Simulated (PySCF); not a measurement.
**Run report: C$_{4}$H$_{9}$Ga, NMR shielding calculation**

C$_{4}$H$_{9}$Ga, SMILES [GaH2][CH2]C1CC1, computed with common gauge origin PBE/cc-pVDZ NMR shielding, non-relativistic, gas phase (PySCF 2.14.0).

Some settings of this run were made unusual or wrong on purpose. The geometry comes from this level: GFN2-xTB.

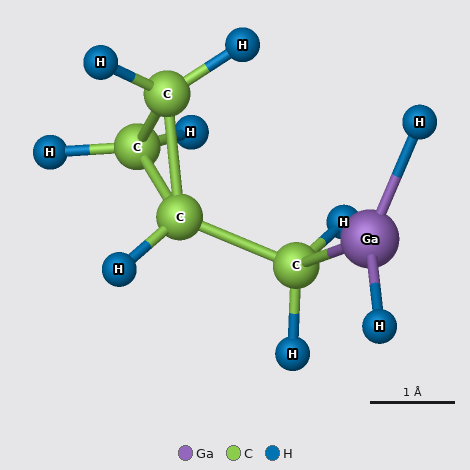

**Figure 1.** The structure as given in the input (ball-and-stick view, seen at a tilt). Sticks mark near contacts. Bond lengths as drawn: C–C 1.50 to 1.52 Å, C–Ga 2.04 Å, C–H 1.08 to 1.10 Å and Ga–H 1.58 to 1.59 Å.

Input:
```
{"job": {"kind": "nmr", "xc": "PBE", "basis": "cc-pVDZ", "pop": false, "scf": {"aux": "cc-pvdz-ri", "max_cycle": 77}, "gauge": [0, 0, 50]}, "charge": 0, "multiplicity": 1}
Ga     2.312495     0.199212     0.043630
C      0.662007    -0.802125    -0.610638
C     -0.482579    -0.498201     0.341906
C     -0.972865     0.916886     0.441829
C     -1.834988    -0.136817    -0.191356
H      3.495744    -0.412401     0.905744
H      2.521115     1.751272    -0.200147
H      0.396570    -0.440091    -1.612875
H      0.815146    -1.886363    -0.683023
H     -0.458633    -1.073289     1.262985
H     -1.264294     1.308662     1.405705
H     -0.511077     1.648668    -0.211062
H     -1.969625    -0.105202    -1.262327
H     -2.709693    -0.470682     0.347463
```

The first line tells a small driver script what to run in PySCF; the rest is the geometry in Å.

Run on 1 CPU thread, shared host.

Launched with:
```bash
OMP_NUM_THREADS=1 python <driver script> task.json out
```

Log:
```
final grid: 106472 points
cycle   1  E = -2085.5692883329  dE = -1.401e-01  |g| = 5.858e-01  |ddm| = 7.140e+00
cycle   2  E = -2085.3539116960  dE =  2.154e-01  |g| = 1.023e+00  |ddm| = 3.329e+00
cycle   3  E = -2085.6625154570  dE = -3.086e-01  |g| = 1.333e-01  |ddm| = 2.295e+00
cycle   4  E = -2085.6676238835  dE = -5.108e-03  |g| = 4.864e-02  |ddm| = 3.249e-01
cycle   5  E = -2085.6681788889  dE = -5.550e-04  |g| = 1.666e-02  |ddm| = 1.162e-01
cycle   6  E = -2085.6682507670  dE = -7.188e-05  |g| = 3.784e-03  |ddm| = 3.494e-02
cycle   7  E = -2085.6682551549  dE = -4.388e-06  |g| = 8.752e-04  |ddm| = 1.443e-02
cycle   8  E = -2085.6682553557  dE = -2.007e-07  |g| = 3.380e-04  |ddm| = 2.499e-03
cycle   9  E = -2085.6682553865  dE = -3.078e-08  |g| = 3.719e-05  |ddm| = 7.260e-04
cycle  10  E = -2085.6682553870  dE = -5.416e-10  |g| = 7.350e-06  |ddm| = 1.260e-04
converged SCF energy = -2085.6682553870

GIAO shielding tensors (ppm)
atom      isotropic    diamagn.    paramagn.     s11        s22        s33       span
  0 Ga     611.283    2818.122   -2206.838   -951.101     28.176   2756.775   3707.876
  1 C     -851.275   -1388.708     537.434  -2662.576  -1413.640   1522.391   4184.967
  2 C      703.557    1628.434    -924.876   -467.074    921.194   1656.553   2123.627
  3 C      589.976    1310.619    -720.643   -498.797    769.526   1499.199   1997.997
  4 C      -62.638    -476.209     413.571  -1035.029   -173.950   1021.065   2056.094
  5 H     2652.705    3232.060    -579.354  -1910.824   3957.851   5911.089   7821.913
  6 H     -818.214    -958.381     140.167  -4517.810  -1256.492   3319.659   7837.469
  7 H    -2039.909   -4606.601    2566.692  -3379.859  -3143.705    403.837   3783.696
  8 H     -574.527   -1067.691     493.164  -2314.484   -899.378   1490.279   3804.763
  9 H     1474.535    3889.495   -2414.960   -337.207   2209.694   2551.118   2888.325
 10 H     1238.360    3526.968   -2288.607   -318.482   1861.017   2172.546   2491.028
 11 H     -492.150   -1600.415    1108.265  -1688.134   -781.864    993.548   2681.683
 12 H    -1151.337   -3690.446    2539.108  -2135.637  -1666.935    348.560   2484.198
 13 H      458.478    1343.529    -885.051   -847.994    636.133   1587.296   2435.289
```

What the run reported:

- outcome: converged
- total energy: −2085.668255 hartree
- HOMO: −5.84 eV
- LUMO: −2.10 eV
- dipole moment: 1.14 D
- isotropic shielding, Ga: 611.3 ppm
- isotropic shielding, C: −851.3 to 703.6 ppm
- isotropic shielding, H: −2039.9 to 2652.7 ppm
- wall time: 12 s
- peak memory: 0.46 GiB

What went wrong:

Some settings of this run were drawn to be unusual or wrong; see gauge = [0, 0, 50]. It converged; results that depend on the unusual settings are not reference values. Spin–orbit coupling is left out, which matters for the heavy atoms.

Hardware used: one thread of Arm Neoverse V1. The machine was shared with other jobs.
